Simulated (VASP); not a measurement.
# The band structure of 1T-ZrS₂ monolayer

1T-ZrS₂ monolayer; a = 3.674 Å in the plane. The plot shows bands taken from an r²SCAN calculation with spin–orbit coupling by VASP (a plane-wave cutoff of 350 eV and 9 × 9 × 1 k-points). Dots are the computed points. Zero is the top of the valence band.

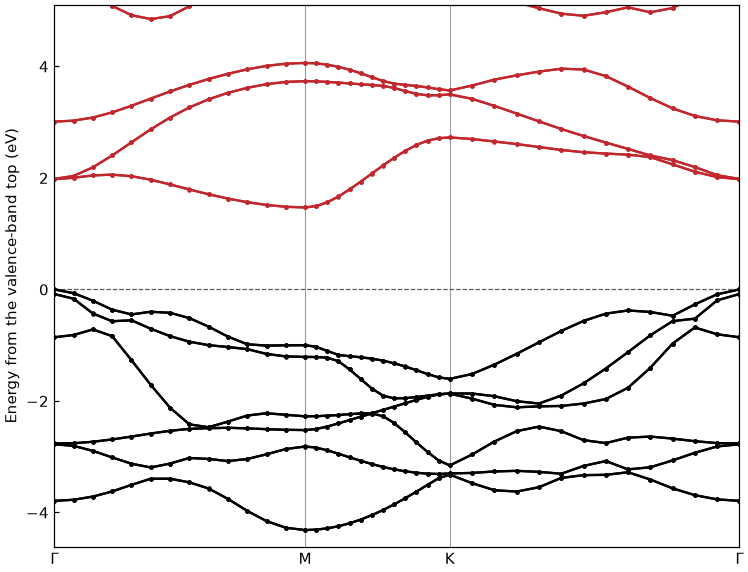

Along this path the valence-band top lies at Γ and the conduction-band bottom at M. That makes an indirect gap of 1.47 eV. Vertical transitions start at 1.98 eV, at Γ. The uppermost set of filled bands, six in number, spans 4.3 eV on these lines.

```
point  highest filled (eV)  lowest empty (eV)  difference (eV)
    Γ                 0.00               1.98             1.98
    M                −1.00               1.47             2.47
    K                −1.60               2.73             4.33
```

The run (VASP, SCF and bands, r2SCAN+rVV10, spin-orbit, ZrS2, 3 atoms, k-mesh 9×9×1, cutoff 350 eV) took 20 min on 4 MPI ranks of Intel Xeon Platinum 8259CL at 2.50GHz (Skylake/Cascade Lake), shared host.
